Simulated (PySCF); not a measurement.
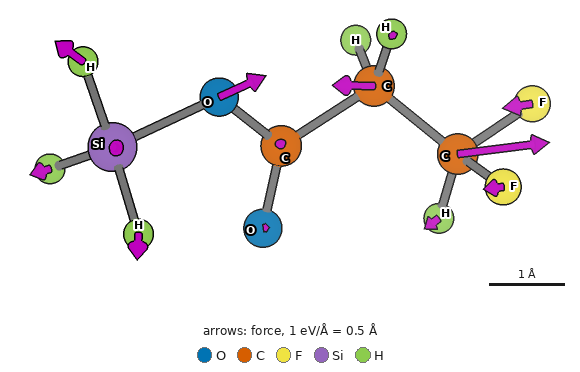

Starting geometry of C3H6F2O2Si with the computed forces as purple arrows. A ball-and-stick model, seen at a tilt.

The start comes from GFN2-xTB. Its atoms were then displaced at random by about 0.01 Å.

All numbers below come from PBE0-D3(BJ)/def2-SVP geometry optimisation, gas phase in PySCF. 

Question: What follows when this structure is relaxed?

Answer: It isn't relaxed: the largest force vector, on a C atom, is 2.61 eV/Å. The final displacements follow the starting forces only in part (cosine between the two patterns 0.31). The largest move after the best rigid fit is that of an H atom, 0.23 Å. By element the largest moves are H 0.23 Å, O 0.15 Å, F 0.14 Å, C 0.08 Å, Si 0.04 Å. Near-neighbour distances that change, for instance: H–Si 1.435 → 1.485 Å, O–Si 1.683 → 1.726 Å, C–F 1.388 → 1.352 Å, C–C 1.478 → 1.508 Å. Bond angles that change, for instance: O–Si–H 95.6° → 102.6°, C–O–Si 122.8° → 116.8°, H–Si–H 115.2° → 110.8°. The energy falls by 5.81 kcal/mol in 6 geometry steps. Cost: 2.8 min on 1 thread of Intel(R) Xeon(R) Processor @ 2.50GHz, with other jobs on the host.
